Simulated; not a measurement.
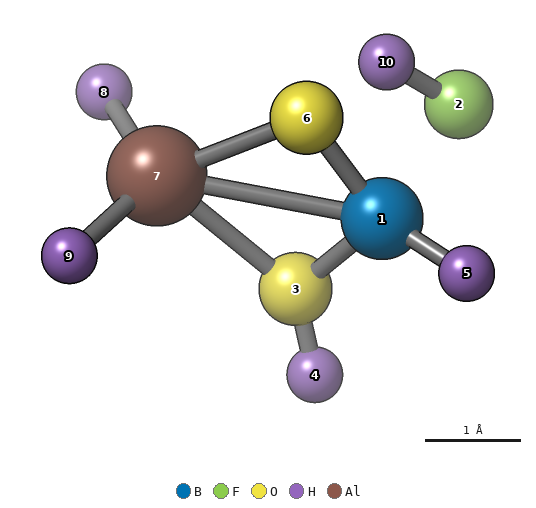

*The input geometry (ball-and-stick view, seen on its broad side; atoms are numbered from 1 in the order of the input). Sticks mark near contacts.*

# Molecular dynamics of AlBH$_{5}$O$_{2}$F (part 1 of 5)

- system: AlBH$_{5}$O$_{2}$F
- method: RKS r2SCAN-D4/def2-SVP

It belongs to a series of runs on one base structure; here: dynamics from the highest image of the converged band. Figures and captions count atoms from 1; the log counts them from 0 in places.

### The program's output
```
Engine: dft, aarch64-unknown-linux-gnu
Functional definition: r2SCAN
  parameter k0 = 0.174
  parameter k1 = 0.065
  parameter a1 = 4.9479
  exchange = r2scan_x(k0 = k0, k1 = k1, a1 = a1)
  correlation = r2scan_c
1071 factors; their error is unknown
mean field evaluation 1: about -14150.3418 eV, gradient 6.2e1 eV
mean field evaluation 2: about -14137.5011 eV, gradient 1.0e2 eV
mean field evaluation 4: about -14156.9342 eV, gradient 6.7e0 eV
mean field evaluation 8: about -14157.0179 eV, gradient 9.1e-2 eV
mean field evaluation 16: about -14156.9737 eV, gradient 7.1e-6 eV
mean field -14156.97367560 eV, -520.2591866370 hartree, gradient 7.5e-6 eV, S^2 0.000000; 0 other end points of the search recorded, 0 dependent functions left out
the calculation of the forces begins
reference -14156.97368748 eV, -520.2591870734 hartree; 24, 24 occupied and 75, 75 virtual orbitals, 1071 factors
md step     0: t =     0.00 fs  T =   300.0 K  F+E_penalty+E_count = -14157.01641707 eV  E_kin = 0.310224 eV  conserved = -14156.70619307 eV  (28 SCF iters)
these checks for a lower state are left out or cut short: starts, cluster_reference, orbital_swaps, neighbouring_geometries, increment
1071 factors; their error is unknown
mean field -14156.96856171 eV, -520.2589987049 hartree, gradient 2.1e-5 eV, S^2 0.000000; 0 other end points of the search recorded, 0 dependent functions left out
the calculation of the forces begins
reference -14156.96857358 eV, -520.2589991411 hartree; 24, 24 occupied and 75, 75 virtual orbitals, 1071 factors
md step     1: t =     0.50 fs  T =   295.1 K  F+E_penalty+E_count = -14157.01130672 eV  E_kin = 0.305197 eV  conserved = -14156.70610996 eV  (31 SCF iters)
[... from here on the SCF iterations and repeated set-up lines of each step are left out, up to the last step ...]
md step     2: t =     1.00 fs  T =   281.5 K  F+E_penalty+E_count = -14156.99704487 eV  E_kin = 0.291100 eV  conserved = -14156.70594449 eV  (31 SCF iters)
md step     3: t =     1.50 fs  T =   261.5 K  F+E_penalty+E_count = -14156.97614539 eV  E_kin = 0.270406 eV  conserved = -14156.70573958 eV  (31 SCF iters)
md step     4: t =     2.00 fs  T =   238.1 K  F+E_penalty+E_count = -14156.95178878 eV  E_kin = 0.246252 eV  conserved = -14156.70553649 eV  (31 SCF iters)
md step     5: t =     2.50 fs  T =   214.5 K  F+E_penalty+E_count = -14156.92716983 eV  E_kin = 0.221804 eV  conserved = -14156.70536538 eV  (31 SCF iters)
md step     6: t =     3.00 fs  T =   193.2 K  F+E_penalty+E_count = -14156.90500677 eV  E_kin = 0.199764 eV  conserved = -14156.70524272 eV  (31 SCF iters)
md step     7: t =     3.50 fs  T =   176.1 K  F+E_penalty+E_count = -14156.88726378 eV  E_kin = 0.182090 eV  conserved = -14156.70517390 eV  (31 SCF iters)
md step     8: t =     4.00 fs  T =   164.3 K  F+E_penalty+E_count = -14156.87505012 eV  E_kin = 0.169891 eV  conserved = -14156.70515866 eV  (31 SCF iters)
md step     9: t =     4.50 fs  T =   158.0 K  F+E_penalty+E_count = -14156.86861879 eV  E_kin = 0.163425 eV  conserved = -14156.70519409 eV  (31 SCF iters)
md step    10: t =     5.00 fs  T =   156.8 K  F+E_penalty+E_count = -14156.86741421 eV  E_kin = 0.162139 eV  conserved = -14156.70527482 eV  (32 SCF iters)
md step    11: t =     5.50 fs  T =   159.3 K  F+E_penalty+E_count = -14156.87016882 eV  E_kin = 0.164779 eV  conserved = -14156.70538981 eV  (31 SCF iters)
md step    12: t =     6.00 fs  T =   164.0 K  F+E_penalty+E_count = -14156.87509026 eV  E_kin = 0.169571 eV  conserved = -14156.70551903 eV  (32 SCF iters)
md step    13: t =     6.50 fs  T =   168.8 K  F+E_penalty+E_count = -14156.88018040 eV  E_kin = 0.174546 eV  conserved = -14156.70563472 eV  (32 SCF iters)
md step    14: t =     7.00 fs  T =   172.1 K  F+E_penalty+E_count = -14156.88367568 eV  E_kin = 0.177971 eV  conserved = -14156.70570474 eV  (31 SCF iters)
md step    15: t =     7.50 fs  T =   172.9 K  F+E_penalty+E_count = -14156.88453675 eV  E_kin = 0.178833 eV  conserved = -14156.70570394 eV  (32 SCF iters)
md step    16: t =     8.00 fs  T =   171.4 K  F+E_penalty+E_count = -14156.88283216 eV  E_kin = 0.177208 eV  conserved = -14156.70562411 eV  (32 SCF iters)
md step    17: t =     8.50 fs  T =   168.6 K  F+E_penalty+E_count = -14156.87984234 eV  E_kin = 0.174358 eV  conserved = -14156.70548423 eV  (28 SCF iters)
md step    18: t =     9.00 fs  T =   166.7 K  F+E_penalty+E_count = -14156.87775607 eV  E_kin = 0.172428 eV  conserved = -14156.70532757 eV  (32 SCF iters)
md step    19: t =     9.50 fs  T =   168.1 K  F+E_penalty+E_count = -14156.87900382 eV  E_kin = 0.173799 eV  conserved = -14156.70520529 eV  (31 SCF iters)
md step    20: t =    10.00 fs  T =   174.4 K  F+E_penalty+E_count = -14156.88547355 eV  E_kin = 0.180319 eV  conserved = -14156.70515427 eV  (30 SCF iters)
md step    21: t =    10.50 fs  T =   186.4 K  F+E_penalty+E_count = -14156.89795852 eV  E_kin = 0.192782 eV  conserved = -14156.70517696 eV  (29 SCF iters)
md step    22: t =    11.00 fs  T =   203.9 K  F+E_penalty+E_count = -14156.91610934 eV  E_kin = 0.210866 eV  conserved = -14156.70524372 eV  (30 SCF iters)
md step    23: t =    11.50 fs  T =   225.9 K  F+E_penalty+E_count = -14156.93888824 eV  E_kin = 0.233578 eV  conserved = -14156.70530996 eV  (31 SCF iters)
md step    24: t =    12.00 fs  T =   251.4 K  F+E_penalty+E_count = -14156.96528057 eV  E_kin = 0.259944 eV  conserved = -14156.70533614 eV  (31 SCF iters)
md step    25: t =    12.50 fs  T =   280.1 K  F+E_penalty+E_count = -14156.99491682 eV  E_kin = 0.289604 eV  conserved = -14156.70531261 eV  (31 SCF iters)
md step    26: t =    13.00 fs  T =   312.3 K  F+E_penalty+E_count = -14157.02826312 eV  E_kin = 0.322992 eV  conserved = -14156.70527152 eV  (30 SCF iters)
md step    27: t =    13.50 fs  T =   349.0 K  F+E_penalty+E_count = -14157.06621326 eV  E_kin = 0.360932 eV  conserved = -14156.70528101 eV  (31 SCF iters)
md step    28: t =    14.00 fs  T =   390.4 K  F+E_penalty+E_count = -14157.10916317 eV  E_kin = 0.403738 eV  conserved = -14156.70542549 eV  (30 SCF iters)
md step    29: t =    14.50 fs  T =   435.2 K  F+E_penalty+E_count = -14157.15585800 eV  E_kin = 0.450082 eV  conserved = -14156.70577637 eV  (29 SCF iters, 3 dispersion substeps)
md step    30: t =    15.00 fs  T =   479.9 K  F+E_penalty+E_count = -14157.20253502 eV  E_kin = 0.496225 eV  conserved = -14156.70630992 eV  (30 SCF iters, 3 dispersion substeps)
md step    31: t =    15.50 fs  T =   519.0 K  F+E_penalty+E_count = -14157.24350744 eV  E_kin = 0.536705 eV  conserved = -14156.70680258 eV  (29 SCF iters, 3 dispersion substeps)
md step    32: t =    16.00 fs  T =   549.1 K  F+E_penalty+E_count = -14157.27458605 eV  E_kin = 0.567788 eV  conserved = -14156.70679768 eV  (31 SCF iters, 3 dispersion substeps)
md step    33: t =    16.50 fs  T =   573.9 K  F+E_penalty+E_count = -14157.29936699 eV  E_kin = 0.593476 eV  conserved = -14156.70589137 eV  (30 SCF iters, 3 dispersion substeps)
md step    34: t =    17.00 fs  T =   608.6 K  F+E_penalty+E_count = -14157.33380879 eV  E_kin = 0.629357 eV  conserved = -14156.70445130 eV  (29 SCF iters, 3 dispersion substeps)
md step    35: t =    17.50 fs  T =   672.8 K  F+E_penalty+E_count = -14157.39960682 eV  E_kin = 0.695770 eV  conserved = -14156.70383722 eV  (29 SCF iters, 3 dispersion substeps)
md step    36: t =    18.00 fs  T =   773.4 K  F+E_penalty+E_count = -14157.50489414 eV  E_kin = 0.799798 eV  conserved = -14156.70509608 eV  (27 SCF iters, 3 dispersion substeps)
md step    37: t =    18.50 fs  T =   892.9 K  F+E_penalty+E_count = -14157.63075620 eV  E_kin = 0.923291 eV  conserved = -14156.70746568 eV  (30 SCF iters, 3 dispersion substeps)
md step    38: t =    19.00 fs  T =   999.1 K  F+E_penalty+E_count = -14157.74231404 eV  E_kin = 1.033107 eV  conserved = -14156.70920725 eV  (30 SCF iters, 3 dispersion substeps)
md step    39: t =    19.50 fs  T =  1067.4 K  F+E_penalty+E_count = -14157.81322633 eV  E_kin = 1.103774 eV  conserved = -14156.70945220 eV  (29 SCF iters, 3 dispersion substeps)
md step    40: t =    20.00 fs  T =  1093.2 K  F+E_penalty+E_count = -14157.83898065 eV  E_kin = 1.130470 eV  conserved = -14156.70851050 eV  (28 SCF iters, 3 dispersion substeps)
md step    41: t =    20.50 fs  T =  1089.0 K  F+E_penalty+E_count = -14157.83326910 eV  E_kin = 1.126146 eV  conserved = -14156.70712344 eV  (29 SCF iters, 3 dispersion substeps)
md step    42: t =    21.00 fs  T =  1074.9 K  F+E_penalty+E_count = -14157.81737937 eV  E_kin = 1.111530 eV  conserved = -14156.70584939 eV  (28 SCF iters, 3 dispersion substeps)
md step    43: t =    21.50 fs  T =  1070.0 K  F+E_penalty+E_count = -14157.81144211 eV  E_kin = 1.106461 eV  conserved = -14156.70498065 eV  (28 SCF iters, 3 dispersion substeps)
md step    44: t =    22.00 fs  T =  1087.9 K  F+E_penalty+E_count = -14157.82961750 eV  E_kin = 1.124999 eV  conserved = -14156.70461820 eV  (29 SCF iters, 3 dispersion substeps)
md step    45: t =    22.50 fs  T =  1134.7 K  F+E_penalty+E_count = -14157.87811886 eV  E_kin = 1.173327 eV  conserved = -14156.70479215 eV  (29 SCF iters, 3 dispersion substeps)
md step    46: t =    23.00 fs  T =  1207.9 K  F+E_penalty+E_count = -14157.95460287 eV  E_kin = 1.249103 eV  conserved = -14156.70550006 eV  (28 SCF iters, 3 dispersion substeps)
md step    47: t =    23.50 fs  T =  1297.2 K  F+E_penalty+E_count = -14158.04813480 eV  E_kin = 1.341401 eV  conserved = -14156.70673349 eV  (30 SCF iters, 3 dispersion substeps)
md step    48: t =    24.00 fs  T =  1383.9 K  F+E_penalty+E_count = -14158.13951030 eV  E_kin = 1.431096 eV  conserved = -14156.70841390 eV  (30 SCF iters, 3 dispersion substeps)
md step    49: t =    24.50 fs  T =  1443.7 K  F+E_penalty+E_count = -14158.20307293 eV  E_kin = 1.492883 eV  conserved = -14156.71018956 eV  (29 SCF iters, 3 dispersion substeps)
md step    50: t =    25.00 fs  T =  1452.1 K  F+E_penalty+E_count = -14158.21281517 eV  E_kin = 1.501587 eV  conserved = -14156.71122853 eV  (29 SCF iters, 3 dispersion substeps)
md step    51: t =    25.50 fs  T =  1397.3 K  F+E_penalty+E_count = -14158.15534934 eV  E_kin = 1.444959 eV  conserved = -14156.71038996 eV  (28 SCF iters, 3 dispersion substeps)
md step    52: t =    26.00 fs  T =  1294.5 K  F+E_penalty+E_count = -14158.04595885 eV  E_kin = 1.338572 eV  conserved = -14156.70738647 eV  (29 SCF iters, 3 dispersion substeps)
md step    53: t =    26.50 fs  T =  1185.8 K  F+E_penalty+E_count = -14157.93042271 eV  E_kin = 1.226178 eV  conserved = -14156.70424518 eV  (28 SCF iters, 3 dispersion substeps)
md step    54: t =    27.00 fs  T =  1112.9 K  F+E_penalty+E_count = -14157.85472183 eV  E_kin = 1.150782 eV  conserved = -14156.70394031 eV  (28 SCF iters, 3 dispersion substeps)
md step    55: t =    27.50 fs  T =  1080.9 K  F+E_penalty+E_count = -14157.82423653 eV  E_kin = 1.117768 eV  conserved = -14156.70646829 eV  (28 SCF iters, 3 dispersion substeps)
md step    56: t =    28.00 fs  T =  1058.6 K  F+E_penalty+E_count = -14157.80361199 eV  E_kin = 1.094721 eV  conserved = -14156.70889095 eV  (28 SCF iters, 3 dispersion substeps)
md step    57: t =    28.50 fs  T =  1013.0 K  F+E_penalty+E_count = -14157.75677536 eV  E_kin = 1.047493 eV  conserved = -14156.70928190 eV  (28 SCF iters, 3 dispersion substeps)
md step    58: t =    29.00 fs  T =   936.0 K  F+E_penalty+E_count = -14157.67588161 eV  E_kin = 0.967881 eV  conserved = -14156.70800097 eV  (29 SCF iters, 3 dispersion substeps)
md step    59: t =    29.50 fs  T =   843.6 K  F+E_penalty+E_count = -14157.57854759 eV  E_kin = 0.872336 eV  conserved = -14156.70621124 eV  (29 SCF iters, 3 dispersion substeps)
md step    60: t =    30.00 fs  T =   760.9 K  F+E_penalty+E_count = -14157.49151520 eV  E_kin = 0.786790 eV  conserved = -14156.70472562 eV  (29 SCF iters, 3 dispersion substeps)
md step    61: t =    30.50 fs  T =   709.9 K  F+E_penalty+E_count = -14157.43793359 eV  E_kin = 0.734076 eV  conserved = -14156.70385789 eV  (29 SCF iters, 3 dispersion substeps)
md step    62: t =    31.00 fs  T =   704.2 K  F+E_penalty+E_count = -14157.43179112 eV  E_kin = 0.728151 eV  conserved = -14156.70364016 eV  (31 SCF iters, 3 dispersion substeps)
md step    63: t =    31.50 fs  T =   747.4 K  F+E_penalty+E_count = -14157.47685260 eV  E_kin = 0.772839 eV  conserved = -14156.70401329 eV  (30 SCF iters, 3 dispersion substeps)
md step    64: t =    32.00 fs  T =   833.9 K  F+E_penalty+E_count = -14157.56729315 eV  E_kin = 0.862364 eV  conserved = -14156.70492889 eV  (28 SCF iters, 3 dispersion substeps)
md step    65: t =    32.50 fs  T =   949.7 K  F+E_penalty+E_count = -14157.68846701 eV  E_kin = 0.982103 eV  conserved = -14156.70636446 eV  (29 SCF iters, 3 dispersion substeps)
md step    66: t =    33.00 fs  T =  1072.9 K  F+E_penalty+E_count = -14157.81765076 eV  E_kin = 1.109437 eV  conserved = -14156.70821343 eV  (30 SCF iters, 3 dispersion substeps)
md step    67: t =    33.50 fs  T =  1176.4 K  F+E_penalty+E_count = -14157.92651838 eV  E_kin = 1.216504 eV  conserved = -14156.71001428 eV  (29 SCF iters, 3 dispersion substeps)
md step    68: t =    34.00 fs  T =  1236.3 K  F+E_penalty+E_count = -14157.98919135 eV  E_kin = 1.278479 eV  conserved = -14156.71071263 eV  (29 SCF iters, 3 dispersion substeps)
md step    69: t =    34.50 fs  T =  1246.6 K  F+E_penalty+E_count = -14157.99824896 eV  E_kin = 1.289086 eV  conserved = -14156.70916267 eV  (28 SCF iters, 3 dispersion substeps)
md step    70: t =    35.00 fs  T =  1231.8 K  F+E_penalty+E_count = -14157.97968425 eV  E_kin = 1.273793 eV  conserved = -14156.70589172 eV  (28 SCF iters, 3 dispersion substeps)
md step    71: t =    35.50 fs  T =  1235.9 K  F+E_penalty+E_count = -14157.98208181 eV  E_kin = 1.278061 eV  conserved = -14156.70402034 eV  (28 SCF iters, 3 dispersion substeps)
md step    72: t =    36.00 fs  T =  1282.2 K  F+E_penalty+E_count = -14158.03175263 eV  E_kin = 1.325885 eV  conserved = -14156.70586731 eV  (28 SCF iters, 3 dispersion substeps)
md step    73: t =    36.50 fs  T =  1346.2 K  F+E_penalty+E_count = -14158.10152023 eV  E_kin = 1.392078 eV  conserved = -14156.70944217 eV  (28 SCF iters, 3 dispersion substeps)
md step    74: t =    37.00 fs  T =  1379.4 K  F+E_penalty+E_count = -14158.13774450 eV  E_kin = 1.426366 eV  conserved = -14156.71137897 eV  (29 SCF iters, 3 dispersion substeps)
md step    75: t =    37.50 fs  T =  1351.4 K  F+E_penalty+E_count = -14158.10826881 eV  E_kin = 1.397460 eV  conserved = -14156.71080855 eV  (27 SCF iters, 3 dispersion substeps)
md step    76: t =    38.00 fs  T =  1265.9 K  F+E_penalty+E_count = -14158.01794877 eV  E_kin = 1.309092 eV  conserved = -14156.70885718 eV  (29 SCF iters, 3 dispersion substeps)
md step    77: t =    38.50 fs  T =  1148.4 K  F+E_penalty+E_count = -14157.89430394 eV  E_kin = 1.187553 eV  conserved = -14156.70675137 eV  (28 SCF iters, 3 dispersion substeps)
md step    78: t =    39.00 fs  T =  1029.0 K  F+E_penalty+E_count = -14157.76914785 eV  E_kin = 1.064031 eV  conserved = -14156.70511687 eV  (28 SCF iters, 3 dispersion substeps)
md step    79: t =    39.50 fs  T =   932.2 K  F+E_penalty+E_count = -14157.66809713 eV  E_kin = 0.963969 eV  conserved = -14156.70412862 eV  (29 SCF iters, 3 dispersion substeps)
md step    80: t =    40.00 fs  T =   873.4 K  F+E_penalty+E_count = -14157.60691810 eV  E_kin = 0.903117 eV  conserved = -14156.70380121 eV  (29 SCF iters, 3 dispersion substeps)
md step    81: t =    40.50 fs  T =   857.4 K  F+E_penalty+E_count = -14157.59077720 eV  E_kin = 0.886637 eV  conserved = -14156.70414054 eV  (29 SCF iters, 3 dispersion substeps)
md step    82: t =    41.00 fs  T =   878.9 K  F+E_penalty+E_count = -14157.61403163 eV  E_kin = 0.908858 eV  conserved = -14156.70517357 eV  (29 SCF iters, 3 dispersion substeps)
md step    83: t =    41.50 fs  T =   921.8 K  F+E_penalty+E_count = -14157.66009404 eV  E_kin = 0.953232 eV  conserved = -14156.70686223 eV  (30 SCF iters, 3 dispersion substeps)
md step    84: t =    42.00 fs  T =   961.0 K  F+E_penalty+E_count = -14157.70269172 eV  E_kin = 0.993797 eV  conserved = -14156.70889500 eV  (29 SCF iters, 3 dispersion substeps)
md step    85: t =    42.50 fs  T =   968.3 K  F+E_penalty+E_count = -14157.71171021 eV  E_kin = 1.001330 eV  conserved = -14156.71038069 eV  (30 SCF iters, 3 dispersion substeps)
md step    86: t =    43.00 fs  T =   926.0 K  F+E_penalty+E_count = -14157.66746623 eV  E_kin = 0.957540 eV  conserved = -14156.70992590 eV  (30 SCF iters, 3 dispersion substeps)
md step    87: t =    43.50 fs  T =   844.9 K  F+E_penalty+E_count = -14157.58059183 eV  E_kin = 0.873649 eV  conserved = -14156.70694234 eV  (30 SCF iters, 3 dispersion substeps)
md step    88: t =    44.00 fs  T =   767.8 K  F+E_penalty+E_count = -14157.49754171 eV  E_kin = 0.793961 eV  conserved = -14156.70358073 eV  (29 SCF iters, 3 dispersion substeps)
md step    89: t =    44.50 fs  T =   739.1 K  F+E_penalty+E_count = -14157.46765575 eV  E_kin = 0.764293 eV  conserved = -14156.70336319 eV  (28 SCF iters, 3 dispersion substeps)
md step    90: t =    45.00 fs  T =   762.2 K  F+E_penalty+E_count = -14157.49456066 eV  E_kin = 0.788212 eV  conserved = -14156.70634869 eV  (28 SCF iters, 3 dispersion substeps)
md step    91: t =    45.50 fs  T =   798.9 K  F+E_penalty+E_count = -14157.53519548 eV  E_kin = 0.826118 eV  conserved = -14156.70907716 eV  (28 SCF iters, 3 dispersion substeps)
md step    92: t =    46.00 fs  T =   810.2 K  F+E_penalty+E_count = -14157.54725758 eV  E_kin = 0.837837 eV  conserved = -14156.70942068 eV  (28 SCF iters, 3 dispersion substeps)
md step    93: t =    46.50 fs  T =   786.9 K  F+E_penalty+E_count = -14157.52172411 eV  E_kin = 0.813700 eV  conserved = -14156.70802381 eV  (28 SCF iters, 3 dispersion substeps)
md step    94: t =    47.00 fs  T =   745.0 K  F+E_penalty+E_count = -14157.47666174 eV  E_kin = 0.770343 eV  conserved = -14156.70631868 eV  (27 SCF iters, 3 dispersion substeps)
md step    95: t =    47.50 fs  T =   707.7 K  F+E_penalty+E_count = -14157.43694121 eV  E_kin = 0.731805 eV  conserved = -14156.70513607 eV  (29 SCF iters, 3 dispersion substeps)
md step    96: t =    48.00 fs  T =   692.7 K  F+E_penalty+E_count = -14157.42090990 eV  E_kin = 0.716269 eV  conserved = -14156.70464067 eV  (29 SCF iters, 3 dispersion substeps)
md step    97: t =    48.50 fs  T =   707.9 K  F+E_penalty+E_count = -14157.43673749 eV  E_kin = 0.732026 eV  conserved = -14156.70471154 eV  (29 SCF iters, 3 dispersion substeps)
md step    98: t =    49.00 fs  T =   752.6 K  F+E_penalty+E_count = -14157.48350235 eV  E_kin = 0.778266 eV  conserved = -14156.70523614 eV  (29 SCF iters, 3 dispersion substeps)
md step    99: t =    49.50 fs  T =   818.6 K  F+E_penalty+E_count = -14157.55268926 eV  E_kin = 0.846482 eV  conserved = -14156.70620700 eV  (28 SCF iters, 3 dispersion substeps)
md step   100: t =    50.00 fs  T =   890.6 K  F+E_penalty+E_count = -14157.62857972 eV  E_kin = 0.920940 eV  conserved = -14156.70763985 eV  (28 SCF iters, 3 dispersion substeps)
md step   101: t =    50.50 fs  T =   947.1 K  F+E_penalty+E_count = -14157.68874539 eV  E_kin = 0.979406 eV  conserved = -14156.70933920 eV  (29 SCF iters, 3 dispersion substeps)
md step   102: t =    51.00 fs  T =   964.7 K  F+E_penalty+E_count = -14157.70815812 eV  E_kin = 0.997591 eV  conserved = -14156.71056749 eV  (30 SCF iters, 3 dispersion substeps)
md step   103: t =    51.50 fs  T =   929.6 K  F+E_penalty+E_count = -14157.67130695 eV  E_kin = 0.961295 eV  conserved = -14156.71001207 eV  (30 SCF iters, 3 dispersion substeps)
md step   104: t =    52.00 fs  T =   855.1 K  F+E_penalty+E_count = -14157.59113191 eV  E_kin = 0.884202 eV  conserved = -14156.70692941 eV  (30 SCF iters, 3 dispersion substeps)
md step   105: t =    52.50 fs  T =   786.7 K  F+E_penalty+E_count = -14157.51672748 eV  E_kin = 0.813520 eV  conserved = -14156.70320774 eV  (30 SCF iters, 3 dispersion substeps)
md step   106: t =    53.00 fs  T =   774.3 K  F+E_penalty+E_count = -14157.50331509 eV  E_kin = 0.800725 eV  conserved = -14156.70259000 eV  (28 SCF iters, 3 dispersion substeps)
md step   107: t =    53.50 fs  T =   826.1 K  F+E_penalty+E_count = -14157.56000444 eV  E_kin = 0.854258 eV  conserved = -14156.70574623 eV  (29 SCF iters, 3 dispersion substeps)
md step   108: t =    54.00 fs  T =   900.9 K  F+E_penalty+E_count = -14157.64080041 eV  E_kin = 0.931559 eV  conserved = -14156.70924156 eV  (29 SCF iters, 3 dispersion substeps)
md step   109: t =    54.50 fs  T =   949.1 K  F+E_penalty+E_count = -14157.69184143 eV  E_kin = 0.981445 eV  conserved = -14156.71039637 eV  (30 SCF iters, 3 dispersion substeps)
md step   110: t =    55.00 fs  T =   949.8 K  F+E_penalty+E_count = -14157.69164549 eV  E_kin = 0.982192 eV  conserved = -14156.70945347 eV  (29 SCF iters, 3 dispersion substeps)
md step   111: t =    55.50 fs  T =   912.2 K  F+E_penalty+E_count = -14157.65108397 eV  E_kin = 0.943304 eV  conserved = -14156.70777947 eV  (28 SCF iters, 3 dispersion substeps)
md step   112: t =    56.00 fs  T =   858.8 K  F+E_penalty+E_count = -14157.59436040 eV  E_kin = 0.888026 eV  conserved = -14156.70633450 eV  (29 SCF iters, 3 dispersion substeps)
```

Time and hardware: the r2SCAN-D4/def2-SVP dynamics run behind this (10 atoms in its input) took 4.7 min of wall time on 4 threads of Arm Neoverse V2, with a peak memory of 0.16 GiB. Command: `dft run input.yaml --threads 4 --pin off --max-ram 5120MiB --backend cpu --events-out ev --progress --plain --runs-dir out`. The host was shared with other jobs. The program was a development build.
